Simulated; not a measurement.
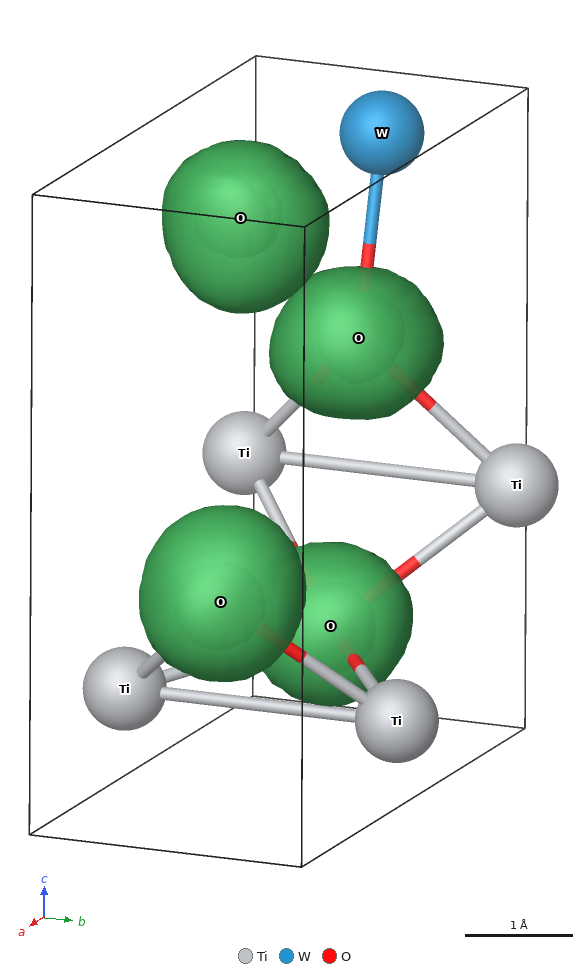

Ti2WO4. Isosurface of the ELF at 0.75 (green), seen slightly off an axis. Only the valence region is drawn (cores and ρ < 0.01 e/Å³ removed). Sticks mark near contacts.

Space group Pm; a generated structure, not necessarily the stable one; changed on purpose from its base cell (volume × 1.10, shape and atoms relaxed); computed pressure about −8 GPa in this cell; computed without spin polarisation.

The calculation used an electronic-structure code, DFT PBE, scalar-relativistic, plane waves, PAW.

Core electrons are frozen (PAW), and the valence fields are smoothed inside the atomic spheres.

Input file:

```
crystal:
  lattice:
    - [5.2396296098, 0.0, 0.0370652528]
    - [0.0, 2.817006666, 0.0]
    - [-0.1985652312, 0.0, 6.1574089755]
  atoms:
    - { symbol: Ti, position: [0.5715340291, 0.0, 0.135346256] }
    - { symbol: Ti, position: [0.0447955531, 0.0, 0.3930752484] }
    - { symbol: W, position: [0.0383124275, 0.5, 0.9106251491] }
    - { symbol: O, position: [0.2608969138, 0.5, 0.191819313] }
    - { symbol: O, position: [0.7550216602, 0.5, 0.3410968456] }
    - { symbol: O, position: [0.6663550014, 0.5, 0.9127540866] }
    - { symbol: O, position: [0.1630844149, 0.5, 0.6152831014] }
basis:
  ecutwfc: 420
kpoints:
  mp_grid: { grid: [6, 12, 6] }
hamiltonian:
  xc: pbe
scf:
  occupations: { method: gaussian, width: 0.1 }
output:
  forces: true
  stress: true
  eigenvalues: true
  write_density: true
  write_potential: true
  elf: true
  volumetric_format: npy
relax:
  adjacent_minimum: "off"
  f_tol: 0.01
  max_steps: 30
  cell: { stress_tol: 0.1, fix: [volume] }
```

Launched as:

```sh
dft run input.yaml --threads 1 --pin off --max-ram 2560MiB --backend cpu --events-out ev --progress --plain --runs-dir out
```

Below, planes, directions and counts refer to the conventional cell (a = 5.24 Å, b = 2.79 Å, c = 6.23 Å, α = 90.00°, β = 90.66°, γ = 90.00°).

The fields are those of the relaxed geometry.

Identify the bonds, lone pairs and shells in this picture.

At this value the surface marks out four regions wrapped around O (the valence shell of each), counted in one cell of 7 atoms. Any copies at cell faces, edges or corners count once.

Values along some short contacts:
W–O (1.93 Å): the ELF peaks at about 0.80 in the valence shell of O, 0.6 Å from its nucleus, and drops to about 0.25 between the two atoms. Ti–O (2.02 Å): the ELF peaks at about 0.85 in the valence shell of O, 0.6 Å from its nucleus, and is about 0.20 at the midpoint; no shared electron pair shows on this line.

The PBE fixed-volume relaxation behind this (7 atoms in its input) took 9 min of wall time on one thread of Intel Xeon at 2.7 GHz, with a peak memory of 0.66 GiB. The host was shared, and the program was a development build.
